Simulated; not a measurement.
CH5AlCl: several calculations on one system

### Relaxation

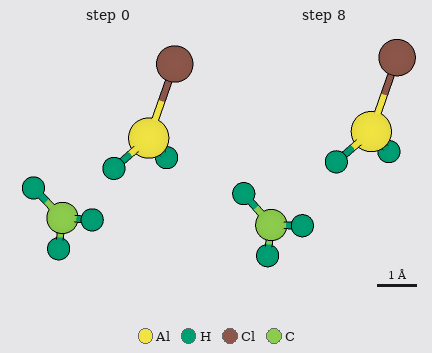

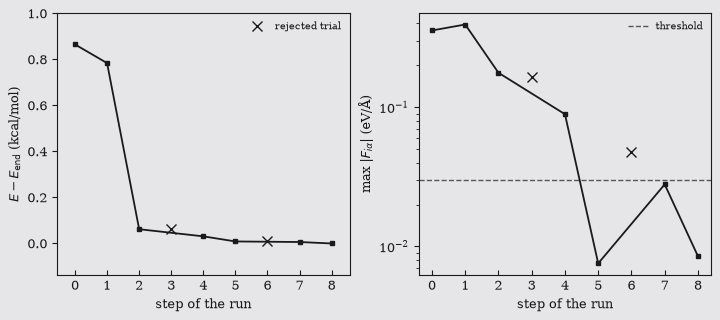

First and last geometry of a relaxation of CH₅AlCl (multiplicity 2), with the history of the run. Style: ball-and-stick. Shown from a free direction.

The run was meant to prepare an end point of a later path (reaction) calculation, from a guessed geometry; whether the relaxed structure still is that end point isn't judged here.

These are results of UKS PBE0-D4/6-31G* in the program, not measurements. Settings: collinear spin; force threshold 0.03 eV/Å; at most 50 steps.

**What do the curves and the structures tell?**

It converged. Over 6 accepted moves (8 points after the start) the energy falls by 0.87 kcal/mol. The largest force component goes from 0.36 to 0.0085 eV/Å. The line search rejected the trial steps at points 3, 6 of the run, counted from 0. The forces were under the threshold at step 5 (counted from 0), but the run went on from there. The largest move after the best rigid fit is that of the C atom, 0.32 Å. Largest moves by element: C 0.32 Å, H 0.32 Å, Al 0.30 Å, Cl 0.29 Å. Near-neighbour distances that change, for instance: Al–H 1.570 → 1.582 Å. Cost: 37 s on 1 thread of Arm Neoverse V1, with other jobs on the host, peak memory 0.16 GiB.

Limits of the set-up: the start holds two separate molecules, 2.3 Å apart at their closest, whose relative position is a soft coordinate.

### Relaxation

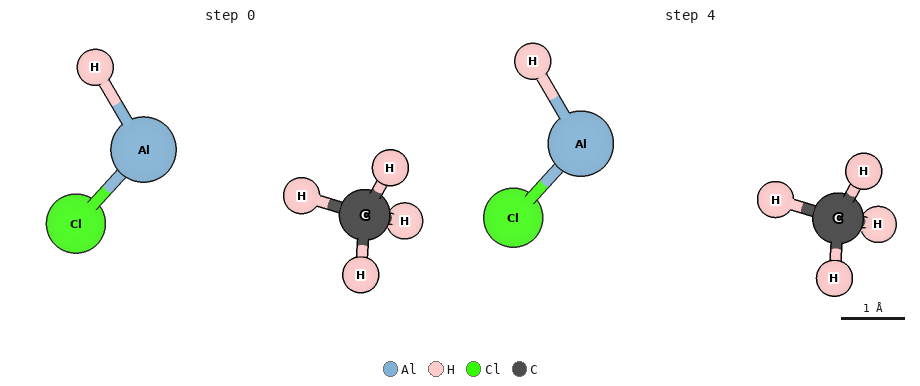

The structure of CH5AlCl (multiplicity 2) before (left) and after (right) a relaxation, at one scale.

Style: ball-and-stick. Shown at a tilt.

The run was meant to prepare an end point of a later path (reaction) calculation, from a guessed geometry; whether the relaxed structure still is that end point isn't judged here.

Level of theory: UKS PBE0-D4/6-31G*.

Input
```yaml
crystal:
  periodic: [false, false, false]
  atoms:
    - { symbol: Al, position_ang: [-0.022039, -0.000207, -0.427384] }
    - { symbol: H, position_ang: [0.005755, 0.000519, 2.3373] }
    - { symbol: H, position_ang: [1.295542, -5.9e-05, -1.350879] }
    - { symbol: Cl, position_ang: [-1.85702, -6.3e-05, -1.499106] }
    - { symbol: C, position_ang: [0.001392, 3.6e-05, 3.441397] }
    - { symbol: H, position_ang: [-0.558875, -0.867862, 3.797756] }
    - { symbol: H, position_ang: [1.029705, -0.048818, 3.808285] }
    - { symbol: H, position_ang: [-0.47456, 0.916354, 3.799131] }
magnetization:
  spin_polarized: true
  initial_magnetization: 1
basis:
  gaussian: { orbitals: "6-31G*" }
hamiltonian:
  xc: pbe0
  dispersion: d4
relax:
  f_tol: 0.03
  max_steps: 50
```

Command:
```bash
dft run input.yaml --threads 1 --pin off --max-ram 2048MiB --backend cpu --events-out ev --progress --plain --runs-dir out
```

Describe what moved and what it gained.

The energy falls by 0.035 eV in 4 geometry steps. The largest force component goes from 0.31 to 0.019 eV/Å. The largest moves after the best rigid fit, 0.40 Å, are those of Al1, H3 and Cl4. Largest moves by element: Al 0.40 Å, Cl 0.40 Å, H 0.39 Å, C 0.23 Å. Some distances before and after: H2–C5 1.104 → 1.094 Å. The run took 22 s on 1 thread of Arm Neoverse V1 (shared host), peak memory 0.16 GiB.

Limits of the set-up: the start holds two separate molecules, 2.8 Å apart at their closest, whose relative position is a soft coordinate.

### Path

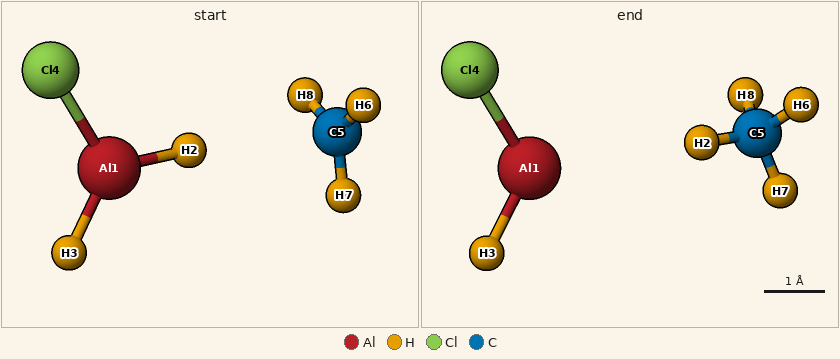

The two relaxed end points of a path for CH₅AlCl (multiplicity 2), made up at the start of AlH$_{2}$Cl and CH3. The picture is a ball-and-stick view, seen at a tilt.

Computed with an electronic-structure code, UKS PBE0-D4/6-31G*.

Set-up: 5 movable images; climbing image; force threshold 0.05 eV/Å; iteration limit 60.

Start:
```xyz
8

Al   -0.0182   -0.0003   -0.4717
H    -0.0925   -0.0004    1.1081
H     1.3052    0.0000   -1.3415
Cl   -1.8450   -0.0008   -1.5254
C     0.0178    0.0003    4.0333
H    -0.5677   -0.9098    4.0171
H     1.0987   -0.0512    4.0611
H    -0.4785    0.9621    4.0256
```

End:
```xyz
8

Al   -0.0358   -0.0006   -0.8241
H     0.0113    0.0017    2.5808
H     1.2876   -0.0004   -1.7414
Cl   -1.8677   -0.0006   -1.8981
C     0.0076    0.0003    3.6744
H    -0.5512   -0.8668    4.0345
H     1.0350   -0.0488    4.0431
H    -0.4669    0.9152    4.0372
```

What barrier does the band find between them, and by what path?

The energy climbs by 0.12 eV to image 2 and then falls by 1.37 eV, so the end point sits at −1.25 eV. A hydrogen atom shifts from one atom to another. Breaking: Al1–H2 (1.58 → 1.66 at the top → 3.41 Å). Forming: H2–C5 (2.93 → 1.81 at the top → 1.09 Å). The band converged in 11 iterations, with a climbing image at the top. At the top, the vibrational analysis gives one imaginary mode (451i cm⁻¹), as a transition state must have.

Energies of the converged images:

```json
{"image": "0", "path (Å)": "0.00", "E (eV)": "0.000"}
{"image": "1", "path (Å)": "0.67", "E (eV)": "0.018"}
{"image": "2", "path (Å)": "1.35", "E (eV)": "0.116"}
{"image": "3", "path (Å)": "1.89", "E (eV)": "-1.021"}
{"image": "4", "path (Å)": "2.43", "E (eV)": "-1.196"}
{"image": "5", "path (Å)": "2.97", "E (eV)": "-1.244"}
{"image": "6", "path (Å)": "3.51", "E (eV)": "-1.254"}
```

The geometry at the top of the path:

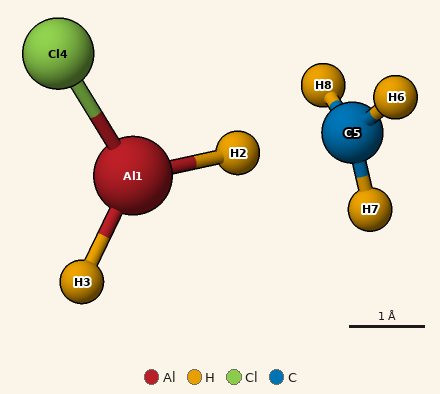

Limits of the set-up: the start holds two separate molecules, 2.9 Å apart at their closest, whose relative position is a soft coordinate.

The run took 3.7 min on 1 thread of Arm Neoverse V1 (shared host), peak memory 0.16 GiB.
